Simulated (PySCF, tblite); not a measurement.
# C₂H₆BF: bond homolysis, EPR parameters, part 3 of 4

tblite 0.8.0 and PySCF 2.14.0. Atoms count from 0. Earlier steps stand in the parts before.

## 19. Relaxing the molecule at PBE0-D3(BJ)/def2-SVP

This step treats C2H6B radical, labelled `C[B]C` (the label fixes atoms and charge, not where charge and spin sit).

The job: settings as JSON, then the geometry in Å.

```
{"job": {"xc": "PBE0", "basis": "def2-SVP", "d3": "d3bj", "grid": 1, "kind": "geom"}, "charge": 0, "multiplicity": 2}
C     -1.359139     0.290224     0.045745
B     -0.002688    -0.410800     0.374404
C      1.366164    -0.055517    -0.289192
H     -1.769111    -0.186350    -0.847696
H     -1.236350     1.349407    -0.195747
H     -2.128664     0.216349     0.813721
H      1.857864     0.692431     0.336470
H      2.067335    -0.885184    -0.375608
H      1.258025     0.388968    -1.282607
```

Output:

```text
step   0  E = -104.39025257  max force = 0.010075
step   1  E = -104.39144173  max force = 0.003978
step   2  E = -104.39156000  max force = 0.002126
step   3  E = -104.39160585  max force = 0.000861
step   4  E = -104.39162423  max force = 0.000845
step   5  E = -104.39166783  max force = 0.001578
step   6  E = -104.39169230  max force = 0.001466
step   7  E = -104.39171740  max force = 0.000748
step   8  E = -104.39172525  max force = 0.000467
step   9  E = -104.39172674  max force = 0.000249
optimisation converged
```

Wall time 33 s (1 thread of Arm Neoverse N1, shared host).

Step by step:

```csv
step,energy from step 0 (eV),largest force component (eV/Å)
0,0.0000,0.5181
1,-0.0324,0.2046
2,-0.0356,0.1093
3,-0.0368,0.0443
4,-0.0373,0.0435
5,-0.0385,0.0811
6,-0.0392,0.0754
7,-0.0399,0.0385
8,-0.0401,0.0240
9,-0.0401,0.0128
```

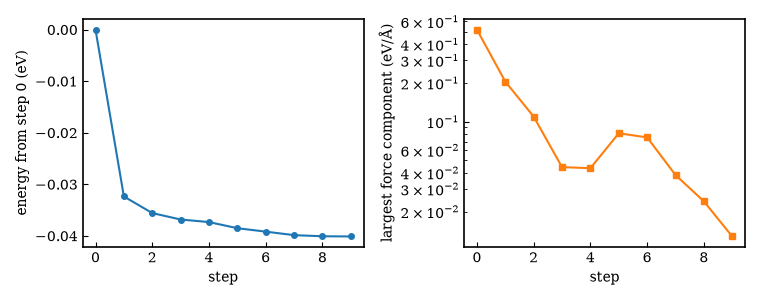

Energy and largest force along the relaxation.

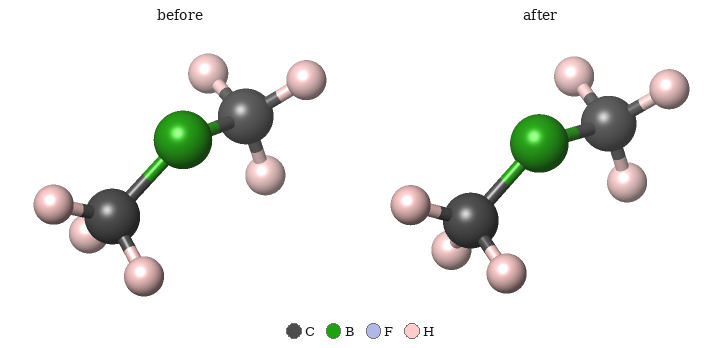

The geometry before (left) and after (right).

Distances of close pairs at the start and the end, largest changes first:

| bond | before (Å) | after (Å) | change (Å) |
| --- | --- | --- | --- |
| C2–H6 | 1.092 | 1.109 | +0.017 |
| C0–H3 | 1.092 | 1.109 | +0.017 |
| C0–H4 | 1.093 | 1.106 | +0.012 |
| B1–C2 | 1.562 | 1.550 | -0.012 |
| C2–H8 | 1.094 | 1.106 | +0.012 |
| C0–B1 | 1.562 | 1.550 | -0.012 |
| C0–H5 | 1.090 | 1.100 | +0.010 |
| C2–H7 | 1.090 | 1.100 | +0.010 |

The final coordinates are the input of the step that follows.

```
                         at the end point                 value
  point group (found at 0.08 Å tolerance)                    C2
rotational constants (GHz, main isotopes)  51.478, 7.252, 6.893
                        dipole moment (D)                  1.08
                                     ⟨S²⟩                 0.752
```

## 20. Harmonic vibrations (C2H6B radical): PBE0-D3(BJ)/def2-SVP

The job: settings as JSON, then the geometry in Å.

```
{"job": {"xc": "PBE0", "basis": "def2-SVP", "d3": "d3bj", "grid": 2, "kind": "hessian"}, "charge": 0, "multiplicity": 2}
C     -1.370635     0.336392     0.041375
B     -0.032182    -0.419481     0.241101
C      1.377628    -0.092005    -0.313302
H     -1.848491    -0.169127    -0.822440
H     -1.254742     1.399646    -0.238686
H     -2.081883     0.247461     0.875911
H      1.840997     0.540868     0.470988
H      2.042846    -0.959070    -0.438526
H      1.370914     0.510497    -1.240182
```

Output:

```text
coarse grid: 6984 points
cycle   1  E = -104.3389333236  dE =  6.390e-03  |g| = 2.543e-01  |ddm| = 2.021e+00
cycle   2  E = -104.3404121682  dE = -1.479e-03  |g| = 2.574e-01  |ddm| = 5.035e-01
cycle   3  E = -104.3764002243  dE = -3.599e-02  |g| = 1.143e-02  |ddm| = 2.535e-01
cycle   4  E = -104.3765379735  dE = -1.377e-04  |g| = 4.023e-03  |ddm| = 3.660e-02
cycle   5  E = -104.3765516984  dE = -1.372e-05  |g| = 1.230e-03  |ddm| = 6.737e-03
cycle   6  E = -104.3765534010  dE = -1.703e-06  |g| = 4.399e-04  |ddm| = 4.457e-03
final grid: 65856 points
cycle   7  E = -104.3917006069  dE = -1.162e-05  |g| = 4.271e-03  |ddm| = 1.182e-02
cycle   8  E = -104.3916994624  dE =  1.145e-06  |g| = 4.565e-03  |ddm| = 8.199e-03
cycle   9  E = -104.3917105009  dE = -1.104e-05  |g| = 8.622e-05  |ddm| = 4.204e-03
cycle  10  E = -104.3917105059  dE = -5.055e-09  |g| = 4.232e-05  |ddm| = 2.188e-04
cycle  11  E = -104.3917105073  dE = -1.383e-09  |g| = 5.527e-06  |ddm| = 6.278e-05
cycle  12  E = -104.3917105074  dE = -4.556e-11  |g| = 2.258e-06  |ddm| = 1.826e-05
converged SCF energy = -104.3917105074

mode    cm-1
  1     117.2
  2     129.2
  3     294.8
  4     606.1
  5     670.8
  6     794.7
  7     804.4
  8    1001.9
  9    1158.3
 10    1281.7
 11    1329.5
 12    1389.4
 13    1391.3
 14    1427.6
 15    1429.5
 16    3008.1
 17    3010.8
 18    3089.0
 19    3089.3
 20    3149.2
 21    3149.9
ZPE 193.335  H(298)-E 209.433  G(298)-E 124.346 kJ/mol  S 285.39 J/(mol K)
```

Wall time 2.6 min (1 thread of Arm Neoverse N1, shared host); peak memory 1.3 GiB.

Zero-point energy 193.34 kJ/mol (xTB gave 192.25).

## 21. Single point (C₂H₆B radical): M06-2X/def2-TZVP

Geometry: PBE0-D3(BJ)/def2-SVP.

Settings changed since step 20:

```diff
@@ -1,2 +1,2 @@
-{"job": {"xc": "PBE0", "basis": "def2-SVP", "d3": "d3bj", "grid": 2, "kind": "hessian"}, "charge": 0, "multiplicity": 2}
+{"job": {"kind": "sp", "xc": "M06-2X", "basis": "def2-TZVP", "grid": 3}, "charge": 0, "multiplicity": 2}
 C     -1.370635     0.336392     0.041375
```

Output:

```text
coarse grid: 30376 points
cycle   1  E = -104.5475603250  dE =  1.419e-01  |g| = 2.174e-01  |ddm| = 1.661e+00
cycle   2  E = -104.5651464047  dE = -1.759e-02  |g| = 1.551e-01  |ddm| = 3.839e-01
cycle   3  E = -104.5778018335  dE = -1.266e-02  |g| = 2.630e-02  |ddm| = 2.075e-01
cycle   4  E = -104.5785250867  dE = -7.233e-04  |g| = 4.907e-03  |ddm| = 9.576e-02
cycle   5  E = -104.5785642912  dE = -3.920e-05  |g| = 2.040e-03  |ddm| = 2.178e-02
cycle   6  E = -104.5785698772  dE = -5.586e-06  |g| = 6.681e-04  |ddm| = 1.156e-02
final grid: 101136 points
cycle   7  E = -104.5790743815  dE = -5.099e-06  |g| = 1.032e-03  |ddm| = 7.672e-03
cycle   8  E = -104.5790747274  dE = -3.459e-07  |g| = 8.318e-04  |ddm| = 1.778e-03
cycle   9  E = -104.5790750675  dE = -3.402e-07  |g| = 1.098e-04  |ddm| = 5.622e-04
cycle  10  E = -104.5790750854  dE = -1.786e-08  |g| = 4.151e-05  |ddm| = 4.073e-04
cycle  11  E = -104.5790750872  dE = -1.820e-09  |g| = 1.317e-05  |ddm| = 1.396e-04
converged SCF energy = -104.5790750872
```

Wall time 23 s (1 thread of Arm Neoverse N1, shared host); peak memory 0.64 GiB.

## 22. Bond homolysis: M06-2X/def2-TZVP

This step combines the energies above: geometries from PBE0-D3(BJ)/def2-SVP, zero-point and thermal terms from PBE0-D3(BJ)/def2-SVP.

The job: settings as JSON, then the geometry in Å.

```
{"job": {"kind": "bd", "cap": 8, "geom": {"xc": "PBE0", "basis": "def2-SVP", "d3": "d3bj", "grid": 1}, "hess": 1, "level": {"xc": "M06-2X", "basis": "def2-TZVP", "grid": 3}}, "charge": 0, "multiplicity": 1}
C     -1.369985     0.297875     0.050467
B     -0.001443    -0.388135     0.382154
C      1.369112    -0.048849    -0.297055
F      0.003200    -1.339364     1.321220
H     -1.783008    -0.203540    -0.844751
H     -1.259226     1.359318    -0.217744
H     -2.111416     0.191749     0.855642
H      1.880838     0.689088     0.348911
H      2.033783    -0.923841    -0.358725
H      1.267658     0.413876    -1.289049
```

Output (the driver's rows laid out field by field):

```text
homolysis bond by bond, M06-2X/def2-TZVP // PBE0-D3(BJ)/def2-SVP

row 1
  atoms                   0 4
  elements                C H
  length                  1.1061
  fragments               formula C2H5BF, charge 0, multiplicity 2, smiles [CH2]B(C)F, kept yes, pieces 1, point_group C1, largest_spin C 0.92; formula H, charge 0, multiplicity 2, smiles [H], kept yes, pieces 1
  electronic              427.98
  zero_kelvin             395.23
  enthalpy                400.5
  free_energy             367.14

row 2
  atoms                   0 1
  elements                C B
  length                  1.5664
  fragments               formula CH3, charge 0, multiplicity 2, smiles [CH3], kept yes, pieces 1, point_group D3h, largest_spin C 1.111; formula CH3BF, charge 0, multiplicity 2, smiles C[B]F, kept yes, pieces 1, point_group C1, largest_spin B 0.89
  electronic              455.88
  zero_kelvin             431.46
  enthalpy                437.53
  free_energy             390.15

row 3
  atoms                   1 3
  elements                B F
  length                  1.3367
  fragments               formula C2H6B, charge 0, multiplicity 2, smiles C[B]C, kept yes, pieces 1, point_group C2, largest_spin B 0.927; formula F, charge 0, multiplicity 2, smiles [F], kept yes, pieces 1
  electronic              721.66
  zero_kelvin             706.52
  enthalpy                710.73
  free_energy             670.46
```

Run time: 13 min. Hardware: 1 thread of Arm Neoverse N1, shared host.

Some single points behind these values are not shown above.

Dissociation energies (kJ/mol, gas phase, 298 K for the thermal columns):

```
 bond         fragments  electronic  enthalpy  free energy
C0–H4  [CH2]B(C)F + [H]       428.0     400.5        367.1
C0–B1     [CH3] + C[B]F       455.9     437.5        390.1
B1–F3       C[B]C + [F]       721.7     710.7        670.5
```

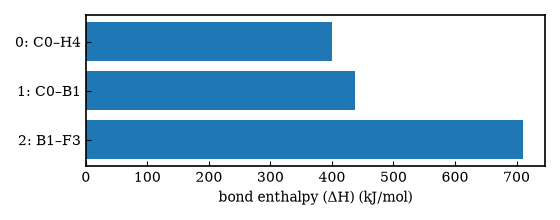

Dissociation energies, as enthalpies.

## 23. EPR parameters (C2H5BF radical): UKS B3LYP, pcH-1 on B C F H

The job: settings as JSON, then the geometry in Å.

```
{"job": {"kind": "epr", "basis": "pcH-1"}, "charge": 0, "multiplicity": 2}
C     -1.304330     0.376007     0.155096
B      0.036714    -0.322265     0.458349
C      1.405835    -0.014245    -0.238412
F      0.027877    -1.252281     1.423396
H     -1.418892     1.141446    -0.618897
H     -2.219769     0.132488     0.706446
H      2.014749     0.598535     0.451583
H      1.981426    -0.937019    -0.413326
H      1.314491     0.543270    -1.180847
```

With the program's defaults for keys left out, this is: UKS B3LYP, pcH-1 on B C F H, non-relativistic, mean-field spin-orbit, GIAO.

Output:

```text
UKS, coarse grid
  cycle   1  E = -203.89475727  |g| = 4.01e-01
  cycle   2  E = -203.84111281  |g| = 5.99e-01
  cycle   3  E = -203.95478249  |g| = 7.06e-02
  cycle   4  E = -203.95666313  |g| = 2.32e-02
  cycle   5  E = -203.95689579  |g| = 3.92e-03
  cycle   6  E = -203.95690381  |g| = 1.80e-03
  cycle   7  E = -203.95690634  |g| = 5.40e-04
UKS, final grid
  cycle   1  E = -203.95679328  |g| = 4.93e-04
  cycle   2  E = -203.95679326  |g| = 5.82e-04
  cycle   3  E = -203.95679342  |g| = 4.77e-05
  cycle   4  E = -203.95679342  |g| = 4.42e-05
  cycle   5  E = -203.95679342  |g| = 1.21e-05
E = -203.95679342 Eh   <S^2> = 0.7524 (exact 0.7500)
g shifts (ppm)      1          2          3
  rmc          -131       -131       -131
  gc              5         31         34
  oz_so         -19        718       1245
  total        -145        619       1148
hyperfine (MHz)  atom isotope    a_iso     a_fc   dipolar eigenvalues
    0   13C      64.38      64.38    -70.55    -69.78    140.33
    1   11B     -20.23     -20.23     -9.10     -1.47     10.57
    2   13C      -5.25      -5.25     -1.24      0.49      0.75
    3   19F      25.61      25.61    -70.53    -61.75    132.27
    4    1H     -55.08     -55.08    -32.96     -2.03     34.99
    5    1H     -54.70     -54.70    -32.69     -2.11     34.79
    6    1H      22.58      22.58     -2.43     -1.72      4.15
    7    1H       9.55       9.55     -1.85     -1.71      3.56
    8    1H       1.55       1.55     -2.57     -2.50      5.07
```

Wall time 18 s (1 thread of Arm Neoverse N1, shared host).

Principal g values 2.00217, 2.00294, 2.00347; g(iso) = 2.00286, against 2.00232 for a free electron.

Hyperfine couplings; where a row names several nuclei, a(iso) is their mean (it holds for fast rotation or exchange) and the dipolar term the largest among them:

```csv
nuclei,isotope,a(iso) (MHz),"a(iso) (G, at g = 2.0023)",largest dipolar term (MHz)
C0,13C,64.4,23.0,140.3
"H4, H5",1H,-54.9,-19.6,35.0
F3,19F,25.6,9.1,132.3
B1,11B,-20.2,-7.2,10.6
"H6, H7, H8",1H,11.2,4.0,5.1
C2,13C,-5.2,-1.9,-1.2
```

Mulliken spin populations:

```
atom  value (e)
  C0       0.97
  B1       0.08
  C2      -0.01
  F3       0.03
  H4      -0.04
  H5      -0.04
  H6       0.01
  H7       0.00
  H8       0.00
```

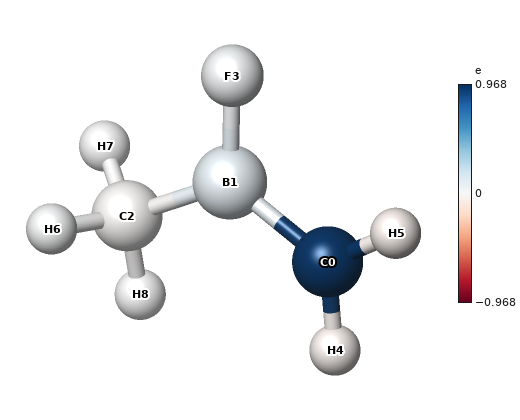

Mulliken spin populations, as colours on the atoms.

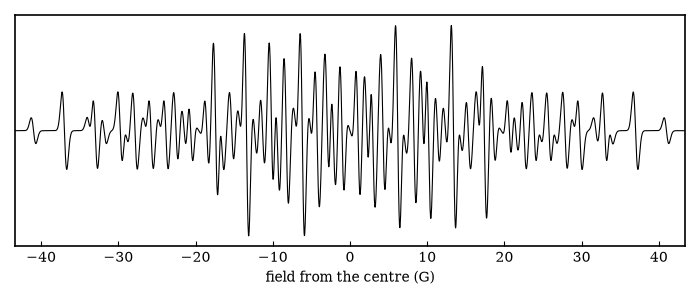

First-order isotropic spectrum (first derivative, main isotopes with spin only, couplings over 0.8 MHz, Gaussian width 0.3 G; couplings of the frozen geometry, rotation of groups not averaged beyond the rows shown).

## 24. Spectra of the species

The job: settings as JSON, then the geometry in Å.

```
{"job": {"kind": "bd", "cap": 8, "geom": {"xc": "PBE0", "basis": "def2-SVP", "d3": "d3bj", "grid": 1}, "hess": 1, "level": {"xc": "M06-2X", "basis": "def2-TZVP", "grid": 3}, "spectra": true}, "charge": 0, "multiplicity": 1}
C     -1.369985     0.297875     0.050467
B     -0.001443    -0.388135     0.382154
C      1.369112    -0.048849    -0.297055
F      0.003200    -1.339364     1.321220
H     -1.783008    -0.203540    -0.844751
H     -1.259226     1.359318    -0.217744
H     -2.111416     0.191749     0.855642
H      1.880838     0.689088     0.348911
H      2.033783    -0.923841    -0.358725
H      1.267658     0.413876    -1.289049
```

Output:

```text
epr [CH2]B(C)F +0: UKS B3LYP, pcH-1 on B C F H, non-relativistic, mean-field spin-orbit, GIAO
```

Run time: 18 s. Hardware: 1 thread of Arm Neoverse N1, shared host.

This step only lists the spectra that were run on the species above.

## 25. Single point (C₂H₆BF): BLYP-D3(BJ)/def2-TZVP

Geometry: PBE0-D3(BJ)/def2-SVP.

Settings changed since step 24:

```diff
@@ -1,2 +1,2 @@
-{"job": {"kind": "bd", "cap": 8, "geom": {"xc": "PBE0", "basis": "def2-SVP", "d3": "d3bj", "grid": 1}, "hess": 1, "level": {"xc": "M06-2X", "basis": "def2-TZVP", "grid": 3}, "spectra": true}, "charge": 0, "multiplicity": 1}
+{"job": {"kind": "sp", "xc": "BLYP", "basis": "def2-TZVP", "d3": "d3bj", "grid": 2}, "charge": 0, "multiplicity": 1}
 C     -1.369985     0.297875     0.050467
```

Output:

```text
coarse grid: 8064 points
cycle   1  E = -204.4911644527  dE =  1.180e-01  |g| = 7.821e-01  |ddm| = 2.178e+00
cycle   2  E = -204.2586037115  dE =  2.326e-01  |g| = 1.346e+00  |ddm| = 2.109e+00
cycle   3  E = -204.6142173421  dE = -3.556e-01  |g| = 2.063e-01  |ddm| = 1.652e+00
cycle   4  E = -204.6213872451  dE = -7.170e-03  |g| = 4.419e-02  |ddm| = 1.297e-01
cycle   5  E = -204.6217853635  dE = -3.981e-04  |g| = 5.640e-03  |ddm| = 3.804e-02
cycle   6  E = -204.6217927406  dE = -7.377e-06  |g| = 1.941e-03  |ddm| = 6.597e-03
final grid: 77464 points
cycle   7  E = -204.6145899026  dE = -1.034e-04  |g| = 8.759e-03  |ddm| = 5.409e-02
cycle   8  E = -204.6145643099  dE =  2.559e-05  |g| = 1.329e-02  |ddm| = 1.641e-02
cycle   9  E = -204.6146076352  dE = -4.333e-05  |g| = 1.421e-03  |ddm| = 1.012e-02
cycle  10  E = -204.6146078840  dE = -2.488e-07  |g| = 5.464e-04  |ddm| = 9.353e-04
cycle  11  E = -204.6146079294  dE = -4.546e-08  |g| = 2.382e-05  |ddm| = 3.411e-04
cycle  12  E = -204.6146079295  dE = -1.165e-10  |g| = 8.329e-06  |ddm| = 2.574e-05
converged SCF energy = -204.6146079295
```

Wall time 12 s (1 thread of Arm Neoverse N1, shared host).

## 26. Single point (C₂H₅BF radical): BLYP-D3(BJ)/def2-TZVP

Geometry: PBE0-D3(BJ)/def2-SVP.

The job: settings as JSON, then the geometry in Å.

```
{"job": {"kind": "sp", "xc": "BLYP", "basis": "def2-TZVP", "d3": "d3bj", "grid": 2}, "charge": 0, "multiplicity": 2}
C     -1.304330     0.376007     0.155096
B      0.036714    -0.322265     0.458349
C      1.405835    -0.014245    -0.238412
F      0.027877    -1.252281     1.423396
H     -1.418892     1.141446    -0.618897
H     -2.219769     0.132488     0.706446
H      2.014749     0.598535     0.451583
H      1.981426    -0.937019    -0.413326
H      1.314491     0.543270    -1.180847
```

Output:

```text
coarse grid: 7448 points
cycle   1  E = -203.8628358964  dE =  1.216e-01  |g| = 4.936e-01  |ddm| = 1.515e+00
cycle   2  E = -203.6423283356  dE =  2.205e-01  |g| = 9.297e-01  |ddm| = 1.360e+00
cycle   3  E = -203.9532539222  dE = -3.109e-01  |g| = 1.637e-01  |ddm| = 1.053e+00
cycle   4  E = -203.9635330812  dE = -1.028e-02  |g| = 3.324e-02  |ddm| = 1.133e-01
cycle   5  E = -203.9639914013  dE = -4.583e-04  |g| = 7.943e-03  |ddm| = 2.433e-02
cycle   6  E = -203.9640184402  dE = -2.704e-05  |g| = 3.337e-03  |ddm| = 7.204e-03
cycle   7  E = -203.9640238959  dE = -5.456e-06  |g| = 6.204e-04  |ddm| = 2.642e-03
final grid: 72088 points
cycle   8  E = -203.9567288133  dE = -9.746e-05  |g| = 6.251e-03  |ddm| = 3.488e-02
cycle   9  E = -203.9567087192  dE =  2.009e-05  |g| = 9.115e-03  |ddm| = 1.009e-02
cycle  10  E = -203.9567458178  dE = -3.710e-05  |g| = 6.458e-04  |ddm| = 6.397e-03
cycle  11  E = -203.9567458726  dE = -5.479e-08  |g| = 4.404e-04  |ddm| = 5.681e-04
cycle  12  E = -203.9567459408  dE = -6.817e-08  |g| = 2.982e-05  |ddm| = 2.432e-04
cycle  13  E = -203.9567459411  dE = -2.961e-10  |g| = 1.833e-05  |ddm| = 3.636e-05
converged SCF energy = -203.9567459411
```

Wall time 15 s (1 thread of Arm Neoverse N1, shared host).

## 27. Single point (H radical): BLYP-D3(BJ)/def2-TZVP

Geometry: atom.

The job: settings as JSON, then the geometry in Å.

```
{"job": {"kind": "sp", "xc": "BLYP", "basis": "def2-TZVP", "d3": "d3bj", "grid": 2}, "charge": 0, "multiplicity": 2}
H      0.000000     0.000000     0.000000
```

Output:

```text
coarse grid: 624 points
cycle   1  E = -0.4939875987  dE = -4.434e-02  |g| = 5.003e-02  |ddm| = 3.784e-01
cycle   2  E = -0.4975515916  dE = -3.564e-03  |g| = 8.118e-03  |ddm| = 1.517e-01
cycle   3  E = -0.4976238873  dE = -7.230e-05  |g| = 2.499e-04  |ddm| = 1.616e-02
cycle   4  E = -0.4976239171  dE = -2.983e-08  |g| = 2.116e-06  |ddm| = 2.099e-04
final grid: 5376 points
cycle   5  E = -0.4975716456  dE = -3.892e-08  |g| = 2.495e-05  |ddm| = 4.113e-04
cycle   6  E = -0.4975716460  dE = -3.274e-10  |g| = 2.374e-06  |ddm| = 4.016e-05
converged SCF energy = -0.4975716460
```

Wall time 0.08 s (1 thread of Arm Neoverse N1, shared host).

## 28. Single point (CH3 radical): BLYP-D3(BJ)/def2-TZVP

Geometry: PBE0-D3(BJ)/def2-SVP.

The job: settings as JSON, then the geometry in Å.

```
{"job": {"kind": "sp", "xc": "BLYP", "basis": "def2-TZVP", "d3": "d3bj", "grid": 2}, "charge": 0, "multiplicity": 2}
C     -1.625689     0.413922    -0.050610
H     -1.706065    -0.283265    -0.885151
H     -1.122892     1.371845    -0.186792
H     -2.047832     0.152990     0.920328
```

Output:

```text
coarse grid: 2952 points
cycle   1  E = -39.8120647288  dE = -1.603e-01  |g| = 1.846e-01  |ddm| = 8.393e-01
cycle   2  E = -39.7962454808  dE =  1.582e-02  |g| = 2.497e-01  |ddm| = 2.869e-01
cycle   3  E = -39.8313391722  dE = -3.509e-02  |g| = 1.046e-02  |ddm| = 1.807e-01
cycle   4  E = -39.8314054422  dE = -6.627e-05  |g| = 1.594e-03  |ddm| = 8.124e-03
cycle   5  E = -39.8314080080  dE = -2.566e-06  |g| = 3.149e-04  |ddm| = 1.882e-03
final grid: 27328 points
cycle   6  E = -39.8291998723  dE = -1.346e-05  |g| = 3.096e-03  |ddm| = 1.157e-02
cycle   7  E = -39.8291950727  dE =  4.800e-06  |g| = 4.261e-03  |ddm| = 4.596e-03
cycle   8  E = -39.8292045815  dE = -9.509e-06  |g| = 9.106e-05  |ddm| = 2.814e-03
cycle   9  E = -39.8292045867  dE = -5.195e-09  |g| = 1.342e-05  |ddm| = 7.820e-05
converged SCF energy = -39.8292045867
```

Wall time 0.99 s (1 thread of Arm Neoverse N1, shared host).

## 29. Single point (CH3BF radical): BLYP-D3(BJ)/def2-TZVP

Geometry: PBE0-D3(BJ)/def2-SVP.

The job: settings as JSON, then the geometry in Å.

```
{"job": {"kind": "sp", "xc": "BLYP", "basis": "def2-TZVP", "d3": "d3bj", "grid": 2}, "charge": 0, "multiplicity": 2}
B      0.055366    -0.369150     0.443192
C      1.373635    -0.052714    -0.322160
F     -0.021750    -1.297924     1.366520
H      1.964321     0.609429     0.338591
H      1.971868    -0.963750    -0.493120
H      1.216129     0.482201    -1.267406
```

Output:

```text
coarse grid: 5120 points
cycle   1  E = -164.5446259531  dE =  1.544e-01  |g| = 4.477e-01  |ddm| = 1.387e+00
cycle   2  E = -164.3317164152  dE =  2.129e-01  |g| = 8.950e-01  |ddm| = 9.143e-01
cycle   3  E = -164.6144827779  dE = -2.828e-01  |g| = 1.429e-01  |ddm| = 6.706e-01
cycle   4  E = -164.6223570443  dE = -7.874e-03  |g| = 2.938e-02  |ddm| = 9.965e-02
cycle   5  E = -164.6227275379  dE = -3.705e-04  |g| = 6.545e-03  |ddm| = 2.707e-02
cycle   6  E = -164.6227528911  dE = -2.535e-05  |g| = 1.521e-03  |ddm| = 1.344e-02
cycle   7  E = -164.6227540822  dE = -1.191e-06  |g| = 3.666e-04  |ddm| = 3.237e-03
final grid: 50136 points
cycle   8  E = -164.6197280643  dE = -8.641e-05  |g| = 5.011e-03  |ddm| = 2.723e-02
cycle   9  E = -164.6197106767  dE =  1.739e-05  |g| = 7.909e-03  |ddm| = 8.447e-03
cycle  10  E = -164.6197389919  dE = -2.832e-05  |g| = 5.406e-04  |ddm| = 5.220e-03
cycle  11  E = -164.6197390358  dE = -4.395e-08  |g| = 3.833e-04  |ddm| = 4.318e-04
cycle  12  E = -164.6197390860  dE = -5.015e-08  |g| = 3.203e-05  |ddm| = 1.976e-04
cycle  13  E = -164.6197390866  dE = -5.961e-10  |g| = 1.068e-05  |ddm| = 7.980e-05
converged SCF energy = -164.6197390866
```

It took 6.6 s on 1 thread of Arm Neoverse N1, shared host.

(Part 3 of 4 ends here.)
